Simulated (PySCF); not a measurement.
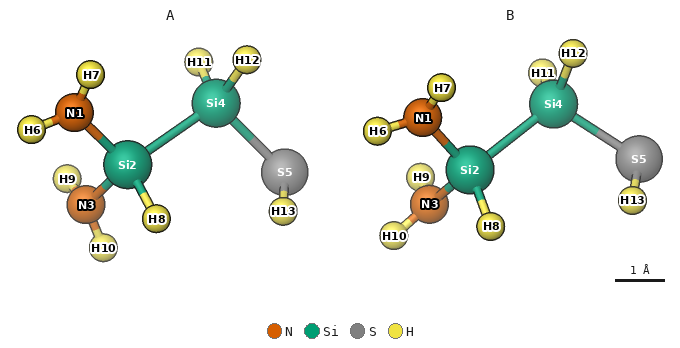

Two geometries of Si₂N₂H₈S, drawn at one scale. One is the start of a relaxation, the other its converged end. The picture is a ball-and-stick view, seen from a free direction.

The calculation used PySCF 2.14.0, density-fitted response routines, PBE0-D3(BJ)/def2-SVP geometry optimisation, gas phase. 

Question: Which of the two is the end point?

Answer: Structure A is the relaxed one. The start comes from GFN2-xTB. Its atoms were then displaced at random by about 0.01 Å. The energy falls by 0.284 eV in 18 geometry steps. The largest move after the best rigid fit is that of H10, 1.11 Å. By element the largest moves are H 1.11 Å, S 0.50 Å, N 0.20 Å, Si 0.14 Å. Among the contacts that change: Si4–H11 1.448 → 1.496 Å, Si4–H12 1.465 → 1.501 Å, Si2–H8 1.470 → 1.506 Å, N3–H9 0.983 → 1.015 Å. Among the angles between lasting bonds that change: Si4–Si2–H8 115.4° → 105.8°, S5–Si4–H12 106.0° → 111.7°, Si2–Si4–S5 111.5° → 105.9°.

The PBE0-D3(BJ)/def2-SVP geometry optimisation behind this (13 atoms in its input) took 2.7 min (wall time) on one thread of Arm Neoverse N1, with a peak memory of 0.51 GiB. The host was shared with other jobs.
